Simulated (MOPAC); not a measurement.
**CH5F2NSi (SMILES CN[SiH](F)F), run twice**

Wanted: energy and one-electron properties of CH5F2NSi, PM7-HH (COSMO water).

The results are computed with MOPAC 23.2.5.

4 further runs of the same task are left out: 4 set aside as unsound or not needed.

### 1 The system as given

CH5F2NSi: 10 atoms, total charge 0, spin state singlet. As SMILES, `CN[SiH](F)F`. The coordinates come from a GFN2-xTB relaxation. This is one conformer, not always the lowest.

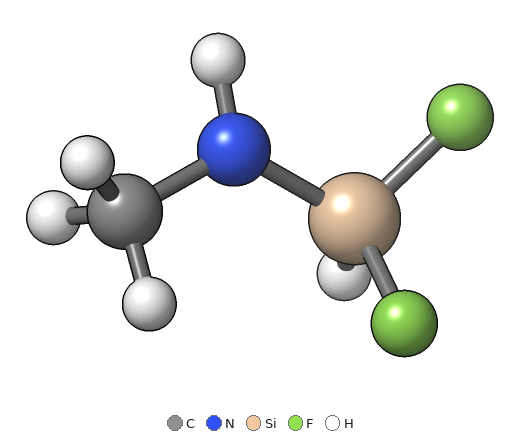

The structure, seen from a chosen angle (carbon grey, nitrogen blue, silicon light orange, fluorine green, hydrogen white).

### 2 Try one

File mol.mop:

```
PM7-HH EPS=0 LOCALIZE VECTORS BONDS 1SCF ITRY=87 SUPER THREADS=1 AUX(PRECISION=6)
PM7-HH properties
CN[SiH](F)F
C     -1.308230 +1     0.091230 +1    -0.567660 +1
N      0.134180 +1    -0.015320 +1    -0.601540 +1
Si     1.144200 +1    -0.092620 +1     0.764320 +1
F      0.852610 +1     1.200430 +1     1.653610 +1
F      2.629890 +1     0.086760 +1     0.208650 +1
H     -1.658360 +1     0.627090 +1    -1.451170 +1
H     -1.599240 +1     0.651760 +1     0.317600 +1
H     -1.797860 +1    -0.887180 +1    -0.536150 +1
H      0.464790 +1    -0.441680 +1    -1.454680 +1
H      1.138020 +1    -1.220470 +1     1.667030 +1
```

Started as:

```console
$ mopac mol.mop
```

mol.out:

```text
MOPAC v23.2.5
PM7-HH CALCULATION RESULTS
[...]
           Empirical Formula: C H5 N Si F2  =    10 atoms
      MOLECULAR POINT GROUP   :   C1
[...]
     SCF FIELD WAS ACHIEVED
[...]
          FINAL HEAT OF FORMATION =       -182.41637 KCAL/MOL =    -763.23007 KJ/MOL
          VAN DER WAALS AREA      =        119.08 SQUARE ANGSTROMS
          DIELECTRIC ENERGY       =          0.33267 EV
          IONIZATION POTENTIAL    =          9.845675 EV
          HOMO LUMO ENERGIES (EV) =         -9.846  0.402
          NO. OF FILLED LEVELS    =         16
          MOLECULAR WEIGHT        =         97.1395         POINT GROUP:  C1
[...]
                             CARTESIAN COORDINATES
   1    C       -1.308230000     0.091230000    -0.567660000
   2    N        0.134180000    -0.015320000    -0.601540000
   3   Si        1.144200000    -0.092620000     0.764320000
   4    F        0.852610000     1.200430000     1.653610000
   5    F        2.629890000     0.086760000     0.208650000
   6    H       -1.658360000     0.627090000    -1.451170000
   7    H       -1.599240000     0.651760000     0.317600000
   8    H       -1.797860000    -0.887180000    -0.536150000
   9    H        0.464790000    -0.441680000    -1.454680000
  10    H        1.138020000    -1.220470000     1.667030000
           Empirical Formula: C H5 N Si F2  =    10 atoms
[...]
              NET ATOMIC CHARGES AND DIPOLE CONTRIBUTIONS
  ATOM NO.   TYPE          CHARGE      No. of ELECS.   s-Pop       p-Pop       d-Pop
    1          C          -0.194154        4.1942     1.04369     3.15047
    2          N          -0.568061        5.5681     1.53166     4.03640
    3         Si           0.562116        3.4379     0.79952     2.31196     0.32640
    4          F          -0.254323        7.2543     1.92747     5.32685
    5          F          -0.253159        7.2532     1.92786     5.32530
    6          H           0.131906        0.8681     0.86809
    7          H           0.145388        0.8546     0.85461
    8          H           0.100501        0.8995     0.89950
    9          H           0.249782        0.7502     0.75022
   10          H           0.080005        0.9200     0.91999
 DIPOLE           X         Y         Z       TOTAL
 POINT-CHG.    -2.337    -2.440    -0.100     3.380
 HYBRID         0.233     0.660    -0.854     1.104
 SUM           -2.104    -1.780    -0.955     2.916
[...]
 * JOB ENDED NORMALLY *
[...]
```

Run time: 0.09 s. Hardware: 1 thread of Arm Neoverse V1, shared host.

### 3 What went wrong

The run finished; that doesn't make the result usable.

The fault: the dielectric constant is unphysical. Among its listed settings the sound run differs in this, and the input shows the rest: dielectric constant 78.4 in place of 0.

### 4 The mended input

File ch5f2nsi.mop:

```
VECTORS EPS=78.4 1SCF SUPER LOCALIZE BONDS PM7-HH AUX(PRECISION=6) T=10M THREADS=1
properties of CH5F2NSi

C     -1.308230 +1     0.091230 +1    -0.567660 +1
N      0.134180 +1    -0.015320 +1    -0.601540 +1
Si     1.144200 +1    -0.092620 +1     0.764320 +1
F      0.852610 +1     1.200430 +1     1.653610 +1
F      2.629890 +1     0.086760 +1     0.208650 +1
H     -1.658360 +1     0.627090 +1    -1.451170 +1
H     -1.599240 +1     0.651760 +1     0.317600 +1
H     -1.797860 +1    -0.887180 +1    -0.536150 +1
H      0.464790 +1    -0.441680 +1    -1.454680 +1
H      1.138020 +1    -1.220470 +1     1.667030 +1
```

Started as:

```console
$ mopac ch5f2nsi.mop
```

ch5f2nsi.out:

```text
MOPAC v23.2.5
PM7-HH CALCULATION RESULTS
[...]
           Empirical Formula: C H5 N Si F2  =    10 atoms
      MOLECULAR POINT GROUP   :   C1
[...]
     SCF FIELD WAS ACHIEVED
[...]
          FINAL HEAT OF FORMATION =       -198.57511 KCAL/MOL =    -830.83828 KJ/MOL
          VAN DER WAALS AREA      =        119.08 SQUARE ANGSTROMS
          DIELECTRIC ENERGY       =         -0.33704 EV
          COSMO AREA              =        119.08 SQUARE ANGSTROMS
          COSMO VOLUME            =        107.71 CUBIC ANGSTROMS
          IONIZATION POTENTIAL    =          9.679960 EV
          HOMO LUMO ENERGIES (EV) =         -9.680 -0.010
          NO. OF FILLED LEVELS    =         16
          MOLECULAR WEIGHT        =         97.1395         POINT GROUP:  C1
[...]
                             CARTESIAN COORDINATES
   1    C       -1.308230000     0.091230000    -0.567660000
   2    N        0.134180000    -0.015320000    -0.601540000
   3   Si        1.144200000    -0.092620000     0.764320000
   4    F        0.852610000     1.200430000     1.653610000
   5    F        2.629890000     0.086760000     0.208650000
   6    H       -1.658360000     0.627090000    -1.451170000
   7    H       -1.599240000     0.651760000     0.317600000
   8    H       -1.797860000    -0.887180000    -0.536150000
   9    H        0.464790000    -0.441680000    -1.454680000
  10    H        1.138020000    -1.220470000     1.667030000
           Empirical Formula: C H5 N Si F2  =    10 atoms
[...]
              NET ATOMIC CHARGES AND DIPOLE CONTRIBUTIONS
  ATOM NO.   TYPE          CHARGE      No. of ELECS.   s-Pop       p-Pop       d-Pop
    1          C          -0.224975        4.2250     1.04847     3.17650
    2          N          -0.584466        5.5845     1.53831     4.04616
    3         Si           0.589019        3.4110     0.81252     2.27674     0.32172
    4          F          -0.357614        7.3576     1.92521     5.43240
    5          F          -0.340234        7.3402     1.92566     5.41457
    6          H           0.155807        0.8442     0.84419
    7          H           0.154703        0.8453     0.84530
    8          H           0.143030        0.8570     0.85697
    9          H           0.314949        0.6851     0.68505
   10          H           0.149781        0.8502     0.85022
 DIPOLE           X         Y         Z       TOTAL
 POINT-CHG.    -3.631    -3.723    -0.936     5.284
 HYBRID         0.471     0.941    -0.779     1.310
 SUM           -3.160    -2.782    -1.716     4.547
[...]
 * JOB ENDED NORMALLY *
[...]
```

Wall time 0.04 s (1 thread of Arm Neoverse V1, shared host).

Atomic charges (e):

```csv
atom,program's own
C1,-0.225
N2,-0.584
Si3,+0.589
F4,-0.358
F5,-0.340
H6,+0.156
H7,+0.155
H8,+0.143
H9,+0.315
H10,+0.150
```

### 5 Summary of results

Level: PM7-HH (COSMO water).

| quantity | value |
| --- | --- |
| dipole moment | 4.55 D |
| HOMO energy | -9.68 eV |
| LUMO energy | -0.01 eV |
| HOMO–LUMO gap | 9.67 eV |
| heat of formation | -198.6 kcal/mol |

The first attempt's energy was +0.701 eV off this one.
